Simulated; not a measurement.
# ZrHg2: a trial structure relaxed, part 3 of 4

Where does ZrHg2 go from the start given, rutile type (P4_2/mnm, No. 136)?

DFT PBE, scalar-relativistic, plane waves, PAW. Earlier steps stand in the parts before.

## (4) Coarse relaxation

File input.yaml:

```yaml
crystal:
  lattice:
    - [7.4436656558, 0.0, 0.0]
    - [0.0, 7.4436656558, 0.0]
    - [0.0, 0.0, 3.322546359]
  atoms:
    - { symbol: Zr, position: [0.0, 0.0, 0.0] }
    - { symbol: Zr, position: [0.5, 0.5, 0.5] }
    - { symbol: Hg, position: [0.2723003061, 0.2723003061, 0.0] }
    - { symbol: Hg, position: [0.2276996939, 0.7723003061, 0.5] }
    - { symbol: Hg, position: [0.7276996939, 0.7276996939, 0.0] }
    - { symbol: Hg, position: [0.7723003061, 0.2276996939, 0.5] }
basis:
  ecutwfc: 420
kpoints:
  mp_grid: { grid: [4, 4, 6] }
hamiltonian:
  xc: pbe
scf:
  occupations: { method: gaussian, width: 0.1 }
  lower_state_search: "off"
output:
  forces: true
  stress: true
  eigenvalues: true
relax:
  adjacent_minimum: "off"
  f_tol: 0.04
  max_steps: 70
  cell: { stress_tol: 0.4 }
```

The run is started by

```sh
dft run input.yaml --threads 1 --pin off --max-ram 2560MiB --backend cpu --events-out ev --progress --plain --runs-dir out
```

Output:

```text
Warning: RAYON_NUM_THREADS=1 ignored (pool sized by the plan → 1); use --threads N
Engine: dft, aarch64-unknown-linux-gnu
Pseudopotentials: kind: paw
Pseudopotential: Zr, paw, valence charge 12, recommended cutoff 420 eV (normal), Zr.paw
Pseudopotential: Hg, paw, valence charge 20, recommended cutoff 420 eV (normal), Hg.paw
Functional definition: PBE
  parameter kappa = 0.804
  parameter beta = 0.06672455060314922
  exchange = pbe_x(kappa = kappa, mu = beta*pi^2/3)
  correlation = pbe_c(beta = beta)
Crystal: 6 atoms, lattice volume = 184.096 Å³
Basis set: ecut = 420 eV, 3667 PW (Γ), exchange–correlation on 100×100×48 points (8 copies of the dense FFT grid, shifted against one another)
Bands: 63, of which v1, the nominal top of the filled ones, is band 52 counted from 1 (51 counted from 0)
Symmetry: 16 space group operations
Space group: P42/mnm (ITA 136), of the structure as read, at distance tolerance 5.7e-5 Å
k-points: 24 of 96
Non-local potential: Zr, projectors of the file, l = 0: 3, l = 1: 2, l = 2: 2, l = 3: 2
Non-local potential: Hg, projectors of the file, l = 0: 3, l = 1: 2, l = 2: 2, l = 3: 1
PAW form: soft (Blöchl's): semilocal exchange-correlation on the pseudo side does not see the compensation charge
PAW one-centre angular grid: Zr, 590 points (default); XC on 64 Gauss nodes
PAW one-centre angular grid: Hg, 590 points (default); XC on 64 Gauss nodes
Initial density: superposition of atomic densities (neutral atoms: chi_scale 0, normalization atom), corrected by the library's trained network
Initial wavefunctions: pseudopotential atomic-orbital guess
Functional: x = pbe(κ = 0.804, μ = 0.2195149727645171), c = pbe(β = 0.06672455060314922)
SCF iter   1: F=—  HF=-63619.450102 eV  |F-HF|=—  |Δ(HF+E_count)|=         —  Δρ=5.82e-3  dr2=4.34e-2  ethr=1.77e-3  ⟨swp⟩=5.7  Hψ=4916  notcnv=0
preconditioner: auto → LDOS  [metal: Δε(μ)=0.045 eV  Ē_g=7.847 eV  σ=0.100 eV  W_gap=0.25  n_scr=42 (ndim 8)  ℏωp=20.5 eV  f_vac=0.120  D(μ)=7.05/eV (n_scr^D=54)  β→1.0]
SCF iter   2: F=—  HF=-63619.450654 eV  |F-HF|=—  |Δ(HF+E_count)|=   5.52e-4  Δρ=1.80e-3  dr2=6.46e-3  ethr=4.18e-5  ⟨swp⟩=2.2  Hψ=2736  notcnv=0  defer=31
SCF iter   3: F=—  HF=-63619.450172 eV  |F-HF|=—  |Δ(HF+E_count)|=   4.82e-4  Δρ=7.68e-4  dr2=1.29e-3  ethr=6.21e-6  ⟨swp⟩=2.0  Hψ=2325  notcnv=0  defer=31
SCF iter   4: F=—  HF=-63619.449996 eV  |F-HF|=—  |Δ(HF+E_count)|=   1.76e-4  Δρ=4.41e-4  dr2=5.16e-4  ethr=1.24e-6  ⟨swp⟩=2.0  Hψ=2613  notcnv=0  defer=31
SCF iter   5: F=—  HF=-63619.449893 eV  |F-HF|=—  |Δ(HF+E_count)|=   1.03e-4  Δρ=1.34e-4  dr2=6.96e-5  ethr=4.96e-7  ⟨swp⟩=2.1  Hψ=2206  notcnv=0  defer=31
SCF iter   6: F=—  HF=-63619.449961 eV  |F-HF|=—  |Δ(HF+E_count)|=   6.84e-5  Δρ=4.33e-5  dr2=5.45e-6  ethr=6.69e-8  ⟨swp⟩=2.0  Hψ=1672  notcnv=0  defer=31
SCF iter   7: F=—  HF=-63619.449961 eV  |F-HF|=—  |Δ(HF+E_count)|=   7.68e-7  Δρ=1.42e-5  dr2=4.14e-7  ethr=5.24e-9  ⟨swp⟩=2.0  Hψ=2133  notcnv=0  defer=31
SCF iter   8: F=-63619.449961 eV  HF=-63619.449961 eV  |F-HF|=7.87e-9  |Δ(HF+E_count)|=   1.28e-7  Δρ=2.91e-6  dr2=1.52e-8  ethr=9.62e-11  ⟨swp⟩=9.2  Hψ=5750  notcnv=0
SCF 1 converged in 8 iterations: F = -63619.449961 eV  dr2 = 1.52e-8
relax step   1: F+E_penalty+E_count = -63619.44996082 eV  Δ(F+E_penalty+E_count) = +0.000e0 eV  max|allowed force component| = 4.352e-2 eV/Å  Δτ_max = 0.0000 Å  P = +0.009 GPa  Ω = 184.096 Å³  (8 SCF iters, dr2 threshold 1.00e-7 eV, accepted)
Crystal: 6 atoms, lattice volume = 183.564 Å³
Basis set: ecut = 420 eV, 3603 PW (Γ), exchange–correlation on 100×100×48 points (8 copies of the dense FFT grid, shifted against one another)
Initial density: handed on by an earlier stage of this run
Initial wavefunctions: those handed on with the density
iter 1 solved again at ethr=1.76e-5 eV; its pass at ethr=3.10e-3 eV (dr2=1.83e-2 eV) is discarded
SCF iter   1: F=—  HF=-63619.491968 eV  |F-HF|=—  |Δ(HF+E_count)|=         —  Δρ=2.48e-3  dr2=1.85e-2  ethr=1.76e-5  ⟨swp⟩=1.4  Hψ=7318  notcnv=0
preconditioner: auto → LDOS  [metal: Δε(μ)=0.013 eV  Ē_g=7.833 eV  σ=0.100 eV  W_gap=0.07  n_scr=42 (ndim 8)  ℏωp=20.5 eV  f_vac=0.124  D(μ)=8.32/eV (n_scr^D=78)  β→1.0]
SCF iter   2: F=—  HF=-63619.489779 eV  |F-HF|=—  |Δ(HF+E_count)|=   2.19e-3  Δρ=1.93e-3  dr2=8.68e-3  ethr=1.76e-5  ⟨swp⟩=2.2  Hψ=2403  notcnv=0
SCF iter   3: F=—  HF=-63619.487501 eV  |F-HF|=—  |Δ(HF+E_count)|=   2.28e-3  Δρ=3.29e-4  dr2=3.39e-4  ethr=8.35e-6  ⟨swp⟩=2.0  Hψ=2209  notcnv=0
SCF iter   4: F=—  HF=-63619.487568 eV  |F-HF|=—  |Δ(HF+E_count)|=   6.69e-5  Δρ=1.22e-4  dr2=5.22e-5  ethr=3.26e-7  ⟨swp⟩=2.0  Hψ=2480  notcnv=0
SCF iter   5: F=—  HF=-63619.487570 eV  |F-HF|=—  |Δ(HF+E_count)|=   2.24e-6  Δρ=4.89e-5  dr2=4.79e-6  ethr=5.02e-8  ⟨swp⟩=2.5  Hψ=2256  notcnv=0
SCF iter   6: F=—  HF=-63619.487570 eV  |F-HF|=—  |Δ(HF+E_count)|=   3.14e-7  Δρ=2.30e-5  dr2=1.31e-6  ethr=4.60e-9  ⟨swp⟩=2.2  Hψ=2446  notcnv=0
SCF iter   7: F=-63619.487570 eV  HF=-63619.487570 eV  |F-HF|=2.30e-8  |Δ(HF+E_count)|=   2.54e-7  Δρ=8.00e-6  dr2=1.35e-7  ethr=5.77e-10  ⟨swp⟩=5.0  Hψ=5153  notcnv=0
SCF 2 converged in 7 iterations: F = -63619.487570 eV  dr2 = 1.35e-7
relax step   2: F+E_penalty+E_count = -63619.48756996 eV  Δ(F+E_penalty+E_count) = -3.761e-2 eV  max|allowed force component| = 6.452e-4 eV/Å  Δτ_max = 0.0233 Å  P = -0.000 GPa  Ω = 183.564 Å³  energy of the carried Pulay correction = +1.112e-4 eV  (7 SCF iters, dr2 threshold 6.00e-7 eV, accepted)
Crystal: 6 atoms, lattice volume = 182.079 Å³
Basis set: ecut = 420 eV, 3567 PW (Γ), exchange–correlation on 100×100×48 points (8 copies of the dense FFT grid, shifted against one another)
iter 1 solved again at ethr=1.45e-4 eV; its pass at ethr=3.10e-3 eV (dr2=1.51e-1 eV) is discarded
SCF iter   1: F=—  HF=-63619.621692 eV  |F-HF|=—  |Δ(HF+E_count)|=         —  Δρ=6.73e-3  dr2=1.53e-1  ethr=1.45e-4  ⟨swp⟩=1.0  Hψ=7172  notcnv=0
preconditioner: auto → LDOS  [metal: Δε(μ)=0.011 eV  Ē_g=7.870 eV  σ=0.100 eV  W_gap=0.06  n_scr=46 (ndim 8)  ℏωp=20.6 eV  f_vac=0.132  D(μ)=8.59/eV (n_scr^D=78)  β→1.0]
SCF iter   2: F=—  HF=-63619.599994 eV  |F-HF|=—  |Δ(HF+E_count)|=   2.17e-2  Δρ=4.48e-3  dr2=3.91e-2  ethr=1.45e-4  ⟨swp⟩=2.0  Hψ=2635  notcnv=0
SCF iter   3: F=—  HF=-63619.593018 eV  |F-HF|=—  |Δ(HF+E_count)|=   6.98e-3  Δρ=1.18e-3  dr2=6.09e-3  ethr=3.76e-5  ⟨swp⟩=2.0  Hψ=2421  notcnv=0
SCF iter   4: F=—  HF=-63619.592347 eV  |F-HF|=—  |Δ(HF+E_count)|=   6.71e-4  Δρ=5.03e-4  dr2=1.12e-3  ethr=5.85e-6  ⟨swp⟩=2.0  Hψ=2121  notcnv=0
SCF iter   5: F=—  HF=-63619.592217 eV  |F-HF|=—  |Δ(HF+E_count)|=   1.30e-4  Δρ=1.80e-4  dr2=1.12e-4  ethr=1.08e-6  ⟨swp⟩=2.0  Hψ=1620  notcnv=0
SCF iter   6: F=—  HF=-63619.592353 eV  |F-HF|=—  |Δ(HF+E_count)|=   1.36e-4  Δρ=8.17e-5  dr2=1.13e-5  ethr=1.08e-7  ⟨swp⟩=2.0  Hψ=2181  notcnv=0
SCF iter   7: F=—  HF=-63619.592354 eV  |F-HF|=—  |Δ(HF+E_count)|=   8.08e-7  Δρ=3.79e-5  dr2=2.28e-6  ethr=1.09e-8  ⟨swp⟩=2.8  Hψ=2757  notcnv=0
SCF iter   8: F=-63619.592355 eV  HF=-63619.592354 eV  |F-HF|=9.95e-8  |Δ(HF+E_count)|=   6.50e-7  Δρ=9.82e-6  dr2=8.27e-8  ethr=5.77e-10  ⟨swp⟩=6.5  Hψ=5743  notcnv=0
SCF 3 converged in 8 iterations: F = -63619.592355 eV  dr2 = 8.27e-8
relax step   3: F+E_penalty+E_count = -63619.59235454 eV  Δ(F+E_penalty+E_count) = -1.048e-1 eV  max|allowed force component| = 1.324e-1 eV/Å  Δτ_max = 0.0158 Å  P = +0.152 GPa  Ω = 182.079 Å³  energy of the carried Pulay correction = +4.235e-4 eV  (8 SCF iters, dr2 threshold 6.00e-7 eV, accepted)
[... 12 lines left out ...]
relax step   4: F+E_penalty+E_count = -63619.59304962 eV  Δ(F+E_penalty+E_count) = -6.951e-4 eV  max|allowed force component| = 3.370e-2 eV/Å  Δτ_max = 0.0602 Å  P = +0.746 GPa  Ω = 180.354 Å³  energy of the carried Pulay correction = +7.894e-4 eV  (7 SCF iters, dr2 threshold 6.00e-7 eV, accepted)
[... 13 lines left out ...]
relax step   5: F+E_penalty+E_count = -63619.61894239 eV  Δ(F+E_penalty+E_count) = -2.589e-2 eV  max|allowed force component| = 9.871e-2 eV/Å  Δτ_max = 0.0054 Å  P = -0.664 GPa  Ω = 184.990 Å³  energy of the carried Pulay correction = -1.862e-4 eV  (8 SCF iters, dr2 threshold 6.00e-7 eV, accepted)
[... 12 lines left out ...]
relax step   6: F+E_penalty+E_count = -63619.63220321 eV  Δ(F+E_penalty+E_count) = -1.326e-2 eV  max|allowed force component| = 1.941e-3 eV/Å  Δτ_max = 0.0154 Å  P = +0.127 GPa  Ω = 182.006 Å³  energy of the carried Pulay correction = +4.390e-4 eV  (7 SCF iters, dr2 threshold 6.00e-7 eV, accepted)
Basis set: ecut = 420 eV, 3495 PW (Γ), exchange–correlation on 108×108×48 points (8 copies of the dense FFT grid, shifted against one another)
Initial wavefunctions: pseudopotential atomic-orbital guess (no wavefunctions were taken with the density)
iter 1 solved again at ethr=1.00e-7 eV; its pass at ethr=3.10e-3 eV (dr2=1.04e-4 eV) is discarded
SCF iter   1: F=—  HF=-63619.629364 eV  |F-HF|=—  |Δ(HF+E_count)|=         —  Δρ=2.48e-4  dr2=7.32e-6  ethr=1.00e-7  ⟨swp⟩=3.4  Hψ=8876  notcnv=0
preconditioner: auto → LDOS  [metal: Δε(μ)=0.029 eV  Ē_g=7.948 eV  σ=0.100 eV  W_gap=0.16  n_scr=46 (ndim 8)  ℏωp=20.6 eV  f_vac=0.136  D(μ)=8.32/eV (n_scr^D=78)  β→1.0]
SCF iter   2: F=—  HF=-63619.632229 eV  |F-HF|=—  |Δ(HF+E_count)|=   2.87e-3  Δρ=1.90e-5  dr2=5.49e-7  ethr=7.04e-9  ⟨swp⟩=3.3  Hψ=3240  notcnv=0
SCF iter   3: F=—  HF=-63619.632230 eV  |F-HF|=—  |Δ(HF+E_count)|=   2.79e-7  Δρ=9.49e-6  dr2=2.09e-7  ethr=5.28e-10  ⟨swp⟩=2.0  Hψ=2677  notcnv=0
SCF iter   4: F=—  HF=-63619.632230 eV  |F-HF|=—  |Δ(HF+E_count)|=   1.86e-8  Δρ=2.91e-6  dr2=2.66e-8  ethr=2.01e-10  ⟨swp⟩=2.4  Hψ=2285  notcnv=0
SCF iter   5: F=-63619.632230 eV  HF=-63619.632230 eV  |F-HF|=4.41e-9  |Δ(HF+E_count)|=   4.63e-8  Δρ=1.12e-6  dr2=3.46e-9  ethr=3.69e-12  ⟨swp⟩=3.3  Hψ=5363  notcnv=0
SCF 7 converged in 5 iterations: F = -63619.632230 eV  dr2 = 3.46e-9
relax step   7: F+E_penalty+E_count = -63619.63222975 eV  Δ(F+E_penalty+E_count) = -2.655e-5 eV  max|allowed force component| = 1.918e-3 eV/Å  Δτ_max = 0.0000 Å  P = +0.121 GPa  Ω = 182.006 Å³  stress off target by 1.21e-1 GPa  SCF on the basis re-selected at this cell (its energy is not comparable with the rows above)  (5 SCF iters)
basis re-selected at this cell: Δ(F+E_penalty+E_count) = -2.655e-5 eV, ΔP = -0.006 GPa vs the last step (what re-selecting the basis moved, of the pressure what is left beyond the Pulay correction that the steps carried, after the strain that the cell walked since its last selection, with what the two solves' SCF thresholds leave and, on support functions, any second-order correction that the steps lacked; it is no measure of the basis error at this ecutwfc). The dense FFT grid was sized anew with the basis: this SCF ran on 54×54×24 points, the steps before it on 50×50×24, so part of this shift can come from that change (see relax.cell in the input reference). This SCF's stress stands 1.21e-1 GPa from its target on what of the cell is left free (relax.cell.stress_tol is 4.00e-1 GPa) and its largest allowed force component is 1.92e-3 eV/Å (relax.f_tol is 4.00e-2 eV/Å): within both
SCF converged after 5 iterations
Free energy (F): -63619.632230 eV
Harris-Foulkes:  -63619.632230 eV  (|F-HF|=4.41e-9)
Internal energy: -63619.590633 eV  (E = F + TS)
E sigma→0 (E₀):  -63619.611431 eV
Entropy (-TS):   -0.041597 eV (-6.933 meV/atom)
Fermi energy:    10.368776 eV
--- Per-component energies (eV) ---
  E_band       = -2203.889068
  E_kinetic    = 3079.729614
  E_local      = -14776.979723  (includes V_loc(G=0)·N_el)
  E_nonlocal   = 445.330945
  E_hartree    = 6202.456536
  E_xc         = -1204.764415
  E_vxc        = -1430.518908  (∫ρ·V_xc dr)
  E_paw        = -45684.235943  (= ΣΔE_a)
  E_vpaw       = -1926.367047  (= ΣTr[D̂ρ^β])
  E_aug_tail   = 0.003732  (compensation charges beyond the density's cutoff)
  E_ewald      = -11681.131379
  E_smearing   = -0.041597  (= −TS)
  E_closure    = 0.000000  (closes the sum)
  Σ components = -63619.632230   (vs F -63619.632230, Δ=0.00e0)
--- Forces (eV/Å), atoms counted from 1 ---
  atom   1  Zr     0.00000000     0.00000000     0.00000000
  atom   2  Zr     0.00000000     0.00000000     0.00000000
  atom   3  Hg    -0.00191771    -0.00191771     0.00000000
  atom   4  Hg     0.00191771    -0.00191771     0.00000000
  atom   5  Hg     0.00191771     0.00191771     0.00000000
  atom   6  Hg    -0.00191771     0.00191771     0.00000000
  max |Σ_I F_I| component: 3.47e-18 eV/Å
--- Stress (GPa, compression-positive) ---
        0.121068       0.000000       0.000000
        0.000000       0.121068       0.000000
        0.000000       0.000000       0.120248
  P = ⅓ Tr σ = 0.1208 GPa (1.208 kbar)
--- Band table (eV; the first three rows and the last of 24) ---
  k-point 0: bands = ["-104.6274", "-104.6274", "-104.6274", "-104.6274", "-53.1197", "-53.1192", "-53.1192", "-53.1189", "-53.0351", "-53.0350", "-53.0350", "-53.0349", "-52.9839", "-52.9836", "-52.9836", "-52.9833", "-38.8357", "-38.8346", "-16.9873", "-16.9873", "-16.9031", "-16.9031", "-16.3104", "-16.3093", "2.3692", "2.3944", "2.4568", "2.4568", "2.8070", "3.1450", "3.1708", "3.3517", "3.3517", "3.4904", "3.4904", "3.7433", "3.7981", "3.7981", "3.8355", "3.9016", "3.9339", "4.0802", "4.1214", "4.1214", "4.1532", "5.4950", "5.4950", "5.8511", "7.2183", "8.6234", "8.9075", "9.9200", "10.0477", "10.2499", "10.2499", "11.6005", "13.2240", "13.4141", "13.4141", "13.8639", "13.8639", "14.3440", "14.7319"]
  k-point 1: bands = ["-104.6271", "-104.6271", "-104.6271", "-104.6271", "-53.1187", "-53.1183", "-53.1183", "-53.1180", "-53.0464", "-53.0463", "-53.0463", "-53.0463", "-52.9830", "-52.9827", "-52.9827", "-52.9825", "-38.8126", "-38.8117", "-16.9609", "-16.9609", "-16.8788", "-16.8788", "-16.5330", "-16.5319", "2.8564", "2.9254", "2.9322", "2.9322", "2.9806", "3.2274", "3.2476", "3.3673", "3.3673", "3.5167", "3.5167", "3.5589", "3.5638", "3.5814", "3.5814", "3.7470", "3.8577", "3.8729", "3.8787", "3.8787", "4.1665", "5.7165", "5.7165", "6.1913", "8.0716", "9.2092", "9.7301", "10.2085", "10.2085", "10.6063", "10.6162", "11.7297", "12.8248", "12.8248", "13.1554", "13.1554", "13.4291", "14.3443", "15.6819"]
  k-point 2: bands = ["-104.6265", "-104.6265", "-104.6265", "-104.6265", "-53.1168", "-53.1165", "-53.1165", "-53.1164", "-53.0690", "-53.0690", "-53.0690", "-53.0689", "-52.9812", "-52.9810", "-52.9810", "-52.9809", "-38.7661", "-38.7655", "-16.9574", "-16.9566", "-16.9076", "-16.9076", "-16.8298", "-16.8298", "2.9989", "3.0273", "3.1077", "3.1077", "3.2160", "3.3029", "3.3499", "3.3499", "3.3872", "3.4165", "3.4510", "3.4510", "3.4807", "3.5693", "3.5693", "3.7279", "3.8713", "3.8883", "3.9122", "3.9122", "5.5621", "6.7389", "6.7389", "7.4301", "9.7432", "9.7432", "9.9624", "10.5597", "10.8713", "11.3709", "11.5086", "11.5086", "11.9706", "12.2461", "13.6379", "13.6379", "13.9772", "14.3846", "15.1158"]
  k-point 23: bands = ["-104.6262", "-104.6262", "-104.6262", "-104.6262", "-53.1157", "-53.1157", "-53.1157", "-53.1157", "-53.0803", "-53.0803", "-53.0802", "-53.0802", "-52.9802", "-52.9802", "-52.9802", "-52.9802", "-38.7424", "-38.7424", "-17.1601", "-17.1601", "-16.8807", "-16.8807", "-16.8050", "-16.8050", "2.7770", "2.7770", "2.8987", "2.8987", "3.1846", "3.1846", "3.1985", "3.1985", "3.3532", "3.3532", "3.3617", "3.3617", "3.6687", "3.6687", "3.6904", "3.6904", "4.2233", "4.2233", "4.2246", "4.2246", "8.0943", "8.0943", "8.8393", "8.8393", "9.1046", "9.1046", "9.4388", "9.4388", "11.3216", "11.3216", "11.7017", "11.7017", "11.8118", "11.8118", "12.0953", "12.0953", "15.2177", "15.2177", "15.9635"]
--- Relaxed structure (6 steps of the walk, 6 accepted, 1 SCFs on fresh bases) ---
  F+E_penalty+E_count = -63619.63222975 eV   max|allowed force component| = 1.918e-3 eV/Å   (the final SCF, on the basis selected at the relaxed cell)
  cell:  # Å, volume = 182.0057 Å³
    - [7.773553014195919, 1.6380448115471763e-33, 0.0]
    - [1.6380448115471763e-33, 7.773553014195919, 0.0]
    - [0.0, 0.0, 3.0119376559910442]
  atoms:
    - { symbol: Zr, position: [9.71028901278599e-21, 1.359440461790034e-19, 0.0] }
    - { symbol: Zr, position: [0.5, 0.5, 0.49999999999999994] }
    - { symbol: Hg, position: [0.26484549433549465, 0.26484549433549465, 0.0] }
    - { symbol: Hg, position: [0.2351545056645054, 0.7648454943354945, 0.49999999999999994] }
    - { symbol: Hg, position: [0.7351545056645056, 0.7351545056645056, 0.0] }
    - { symbol: Hg, position: [0.7648454943354945, 0.2351545056645054, 0.49999999999999994] }
```

Run time: 2.5 min. Hardware: 1 thread of Arm Neoverse V1, shared host; peak memory 0.54 GiB.

The steps of the relaxation:

```
step  energy from step 1 (eV/cell)  largest force component (eV/Å)  pressure (GPa)  volume (Å³)
   1                        0.0000                          0.0435            0.01       184.10
   2                       -0.0376                          0.0006            0.00       183.56
   3                       -0.1424                          0.1324            0.15       182.08
   4                       -0.1431                          0.0337            0.75       180.35
   5                       -0.1690                          0.0987           -0.66       184.99
   6                       -0.1822                          0.0019            0.13       182.01
   7                       -0.1823                          0.0019            0.12       182.01
```

Step 1 is the start. Step 7 repeats the geometry before it on a plane-wave basis chosen anew for that cell, so its energy need not be comparable with the rows above.

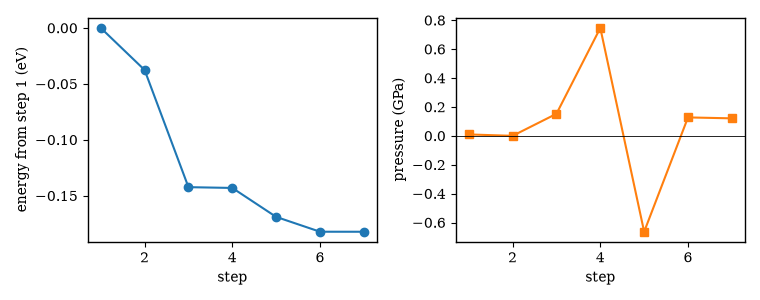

Energy and pressure along the relaxation.

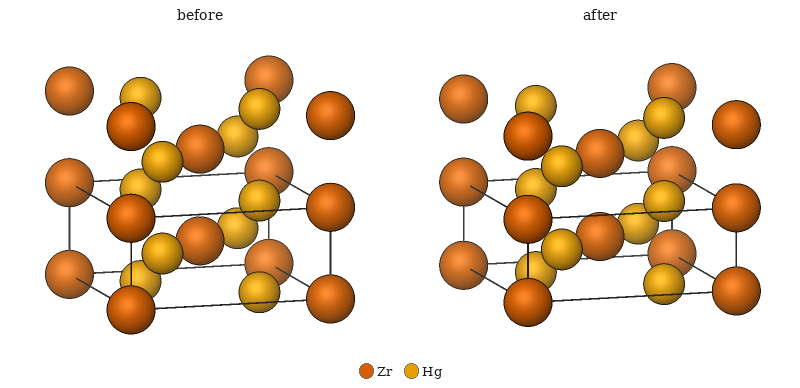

The structure before (left) and after (right) the relaxation, drawn at the same scale.

|  | before | after | change |
| --- | --- | --- | --- |
| a (Å) | 7.444 | 7.774 | +4.4 % |
| b (Å) | 7.444 | 7.774 | +4.4 % |
| c (Å) | 3.323 | 3.012 | -9.3 % |
| volume (Å³/atom) | 30.68 | 30.33 | -1.1 % |
| shortest distance (Å) | 2.866 | 2.912 | +1.6 % |
| space group (0.01 Å) | P4_2/mnm | P4_2/mnm | same |

The run keeps the 16 symmetry operations of the start, so it could not have lowered the symmetry.

(Continued in part 4 of 4.)
